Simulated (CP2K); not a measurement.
# C3H10Si (trimethylsilane): PBE/cc-pVDZ

Aim: the energy change on altering one bond length of C3H10Si (trimethylsilane) at PBE/cc-pVDZ, from 2 runs. 

The results are computed with CP2K 2026.2.

## 1. The system as given

C3H10Si: 14 atoms, total charge 0, spin state singlet. SMILES: `C[SiH](C)C`. The shape is that of a PBE0-D4/def2-TZVP optimisation.

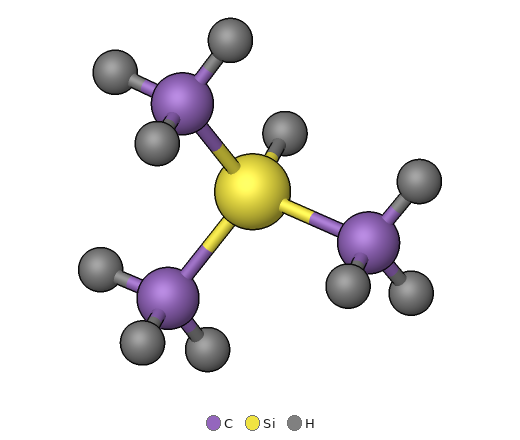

The structure, seen from a chosen angle (carbon purple, silicon yellow, hydrogen grey).

## 2. The energy at PBE/cc-pVDZ

The input, molecule.inp:

```
&FORCE_EVAL
  METHOD Quickstep
  &DFT
    BASIS_SET_FILE_NAME ./cc_pvdz.basis
    POTENTIAL_FILE_NAME POTENTIAL
    CHARGE 0
    MULTIPLICITY 1
    &QS
      METHOD GAPW
      EPS_DEFAULT 1.0E-10
    &END QS
    &MGRID
      CUTOFF 280
      REL_CUTOFF 50
      NGRIDS 4
    &END MGRID
    # no periodic images
    &POISSON
      PERIODIC NONE
      POISSON_SOLVER MULTIPOLE
    &END POISSON
    # self-consistent field
    &SCF
      SCF_GUESS ATOMIC
      EPS_SCF 1.0E-07
      MAX_SCF 100
      ADDED_MOS 10
      &DIAGONALIZATION
        ALGORITHM STANDARD
      &END DIAGONALIZATION
      &MIXING
        METHOD DIRECT_P_MIXING
        ALPHA 0.4
      &END MIXING
    &END SCF
    # exchange and correlation
    &XC
      &XC_FUNCTIONAL
        &GGA_X_PBE
        &END GGA_X_PBE
        &GGA_C_PBE
        &END GGA_C_PBE
      &END XC_FUNCTIONAL
    &END XC
    # extra output
    &PRINT
      &MOMENTS
        PERIODIC F
        REFERENCE COM
        MAX_MOMENT 1
      &END MOMENTS
      &MO ON
        ENERGIES T
        OCCUPATION_NUMBERS T
        NDIGITS 6
        &EACH
          QS_SCF 0
        &END EACH
        ADD_LAST NUMERIC
      &END MO
      &LOWDIN ON
      &END LOWDIN
      &HIRSHFELD OFF
      &END HIRSHFELD
    &END PRINT
  &END DFT
  # structure
  &SUBSYS
    &CELL
      ABC [angstrom] 10.9 11.5 10.7
      PERIODIC NONE
    &END CELL
    &COORD
      C     -0.956800     1.082600    -1.038400
      Si    -0.338800    -0.014600     0.348900
      C      1.239400     0.684100     1.077800
      C     -0.051300    -1.756700    -0.277600
      H     -1.888100     0.697200    -1.460900
      H     -1.145900     2.098700    -0.683100
      H     -0.221600     1.141300    -1.845900
      H     -1.379500    -0.059300     1.420400
      H      2.029000     0.733500     0.322800
      H      1.601800     0.063500     1.901200
      H      1.081800     1.694100     1.464300
      H     -0.968800    -2.184000    -0.689800
      H      0.706900    -1.767300    -1.065700
      H      0.291900    -2.413100     0.526000
    &END COORD
    &TOPOLOGY
      &CENTER_COORDINATES
      &END CENTER_COORDINATES
    &END TOPOLOGY
    &KIND C
      BASIS_SET cc-pVDZ
      POTENTIAL ALL
      LEBEDEV_GRID 194
      RADIAL_GRID 100
    &END KIND
    &KIND Si
      BASIS_SET cc-pVDZ
      POTENTIAL ALL
      LEBEDEV_GRID 194
      RADIAL_GRID 100
    &END KIND
    &KIND H
      BASIS_SET cc-pVDZ
      POTENTIAL ALL
      LEBEDEV_GRID 194
      RADIAL_GRID 100
    &END KIND
  &END SUBSYS
&END FORCE_EVAL
&GLOBAL
  PROJECT molecule
  RUN_TYPE ENERGY
  PRINT_LEVEL MEDIUM
&END GLOBAL
```

Run with:

```sh
$ OMP_NUM_THREADS=1 cp2k.psmp molecule.inp > molecule.out
```

The program printed:

```text
CP2K| version string:                                       CP2K version 2026.2
[...]
 GLOBAL| Method name                                                        CP2K
[...]
 GLOBAL| Run type                                                         ENERGY
[...]
 DFT| Spin restricted Kohn-Sham (RKS) calculation                            RKS
 DFT| Multiplicity                                                             1
[...]
 DFT| Charge                                                                   0
[...]
 FUNCTIONAL| GGA_X_PBE:
[...]
 FUNCTIONAL| GGA_C_PBE:
[...]
 QS| Method:                                                                GAPW
[...]
 QS| Density cutoff [a.u.]:                                                140.0
[...]
 QS| Relative density cutoff [a.u.]:                                        25.0
[...]
                             - Atoms:                                         14
[...]
                             - Spherical basis functions:                    110
[...]
 Number of electrons:                                                         42
[...]
     1 P_Mix/Diag. 0.40E+00    1.3     0.93249400      -409.8340491531 -4.10E+02
[...]
    14 DIIS/Diag.  0.19E-07    1.3     0.00000006      -409.5123606672 -3.98E-13
  *** SCF run converged in    14 steps ***
[...]
  Overlap energy of the core charge distribution:               0.00000733063900
  Self energy of the core charge distribution:               -227.10338669057509
  Core Hamiltonian energy:                                   -178.77314594460665
  Hartree energy:                                              72.74182543095925
  Exchange-correlation energy:                                -13.15322111380829
[...]
                     Mulliken Population Analysis
 #  Atom  Element  Kind  Atomic population                           Net charge
       1     C        1          6.178257                             -0.178257
       2     Si       2         13.789288                              0.210712
       3     C        1          6.178167                             -0.178167
       4     C        1          6.178148                             -0.178148
       5     H        3          0.954822                              0.045178
       6     H        3          0.954792                              0.045208
       7     H        3          0.959316                              0.040684
       8     H        3          1.069277                             -0.069277
       9     H        3          0.959326                              0.040674
      10     H        3          0.954815                              0.045185
      11     H        3          0.954818                              0.045182
      12     H        3          0.954796                              0.045204
[...]
  Dipole moment [Debye]
    X=  0.4588736E+00 Y=  0.1924432E-01 Z= -0.4719351E+00  Total=      0.6585272
 ENERGY| Total FORCE_EVAL ( QS ) energy [hartree]           -409.512360667202415
[...]
```

Wall time 20 s (1 thread of Arm Neoverse V1, shared host); peak memory 0.71 GiB.

## 3. The distorted shape, same level

The input, calc.inp:

```
&GLOBAL
    PROJECT calc
    RUN_TYPE ENERGY
    PRINT_LEVEL MEDIUM
&END GLOBAL
&FORCE_EVAL
    METHOD QUICKSTEP
    &DFT
        BASIS_SET_FILE_NAME ./cc_pvdz.basis
        POTENTIAL_FILE_NAME POTENTIAL
        CHARGE 0
        MULTIPLICITY 1
        &QS
            METHOD GAPW
            EPS_DEFAULT 1.0E-10
        &END QS
        ! real-space grids
        &MGRID
            CUTOFF 280
            REL_CUTOFF 50
            NGRIDS 4
        &END MGRID
        ! no periodic images
        &POISSON
            PERIODIC NONE
            POISSON_SOLVER MULTIPOLE
        &END POISSON
        ! self-consistent field
        &SCF
            SCF_GUESS ATOMIC
            EPS_SCF 1.0E-07
            MAX_SCF 150
            ADDED_MOS 3
            &DIAGONALIZATION
                ALGORITHM STANDARD
            &END DIAGONALIZATION
            &MIXING
                METHOD DIRECT_P_MIXING
                ALPHA 0.4
            &END MIXING
        &END SCF
        ! functional
        &XC
            &XC_FUNCTIONAL
                &GGA_X_PBE
                &END GGA_X_PBE
                &GGA_C_PBE
                &END GGA_C_PBE
            &END XC_FUNCTIONAL
        &END XC
        ! extra output
        &PRINT
            &MOMENTS
                PERIODIC F
                REFERENCE COM
                MAX_MOMENT 1
            &END MOMENTS
            &MO ON
                ENERGIES T
                OCCUPATION_NUMBERS T
                NDIGITS 6
                &EACH
                    QS_SCF 0
                &END EACH
                ADD_LAST NUMERIC
            &END MO
            &LOWDIN ON
            &END LOWDIN
            &HIRSHFELD OFF
            &END HIRSHFELD
        &END PRINT
    &END DFT
    &SUBSYS
        &CELL
            ABC [angstrom] 11 11.7 11
            PERIODIC NONE
        &END CELL
        &COORD
            C      4.426407     7.172078     4.329917
            Si     5.137094     5.910321     5.925283
            C      6.715294     6.609022     6.654183
            C      5.424594     4.168221     5.298783
            H      3.495106     6.786678     3.907417
            H      4.237306     8.188178     4.685217
            H      5.161606     7.230778     3.522417
            H      4.096393     5.865622     6.996783
            H      7.504894     6.658421     5.899183
            H      7.077694     5.988421     7.477583
            H      6.557694     7.619022     7.040683
            H      4.507094     3.740922     4.886583
            H      6.182794     4.157621     4.510683
            H      5.767794     3.511822     6.102383
        &END COORD
        &KIND C
            BASIS_SET cc-pVDZ
            POTENTIAL ALL
            LEBEDEV_GRID 194
            RADIAL_GRID 100
        &END KIND
        &KIND Si
            BASIS_SET cc-pVDZ
            POTENTIAL ALL
            LEBEDEV_GRID 194
            RADIAL_GRID 100
        &END KIND
        &KIND H
            BASIS_SET cc-pVDZ
            POTENTIAL ALL
            LEBEDEV_GRID 194
            RADIAL_GRID 100
        &END KIND
    &END SUBSYS
&END FORCE_EVAL
```

Run with:

```sh
$ OMP_NUM_THREADS=1 cp2k.psmp -i calc.inp > calc.out 2>&1
```

The program printed, shortened:

```text
CP2K| version string:                                       CP2K version 2026.2
[...]
 GLOBAL| Method name                                                        CP2K
[...]
 GLOBAL| Run type                                                         ENERGY
[...]
 DFT| Spin restricted Kohn-Sham (RKS) calculation                            RKS
 DFT| Multiplicity                                                             1
[...]
 DFT| Charge                                                                   0
[...]
 FUNCTIONAL| GGA_X_PBE:
[...]
 FUNCTIONAL| GGA_C_PBE:
[...]
 QS| Method:                                                                GAPW
[...]
 QS| Density cutoff [a.u.]:                                                140.0
[...]
 QS| Relative density cutoff [a.u.]:                                        25.0
[...]
                             - Atoms:                                         14
[...]
                             - Spherical basis functions:                    110
[...]
 Number of electrons:                                                         42
[...]
     1 P_Mix/Diag. 0.40E+00    1.4     0.93030311      -409.6920374342 -4.10E+02
[...]
    15 DIIS/Diag.  0.35E-07    1.4     0.00000003      -409.4989498738 -1.71E-13
  *** SCF run converged in    15 steps ***
[...]
  Overlap energy of the core charge distribution:               0.00000732383769
  Self energy of the core charge distribution:               -227.10338669057509
  Core Hamiltonian energy:                                   -178.94751886726746
  Hartree energy:                                              72.91294768969031
  Exchange-correlation energy:                                -13.09021918293419
[...]
                     Mulliken Population Analysis
 #  Atom  Element  Kind  Atomic population                           Net charge
       1     C        1          6.257829                             -0.257829
       2     Si       2         13.743862                              0.256138
       3     C        1          6.179532                             -0.179532
       4     C        1          6.179450                             -0.179450
       5     H        3          0.955360                              0.044640
[...]
  Dipole moment [Debye]
    X=  0.6962071E+00 Y= -0.3256584E+00 Z= -0.7591579E-01  Total=      0.7723477
 ENERGY| Total FORCE_EVAL ( QS ) energy [hartree]           -409.498949873819868
[...]
```

Wall time 23 s (1 thread of Arm Neoverse V1, shared host); peak memory 0.78 GiB.

## 4. Results

Level: PBE/cc-pVDZ.

| quantity | value |
| --- | --- |
| first shape: total energy | -409.51236 Eh |
| first shape: dipole moment | 0.66 D |
| first shape: HOMO energy | -7.10 eV |
| first shape: LUMO energy | 0.94 eV |
| first shape: HOMO–LUMO gap | 8.04 eV |
| distorted shape: total energy | -409.49895 Eh |
| distorted shape: dipole moment | 0.77 D |
| distorted shape: HOMO energy | -6.60 eV |
| distorted shape: LUMO energy | 0.80 eV |
| distorted shape: HOMO–LUMO gap | 7.40 eV |
| energy change with the C1–Si2 bond stretched from 1.874 to 2.155 Å | 0.365 eV |

What this shows: With the C1–Si2 bond stretched from 1.874 to 2.155 Å the energy rises by 0.36 eV (35.2 kJ/mol). The first shape isn't relaxed at this level, so the change isn't measured from a minimum.
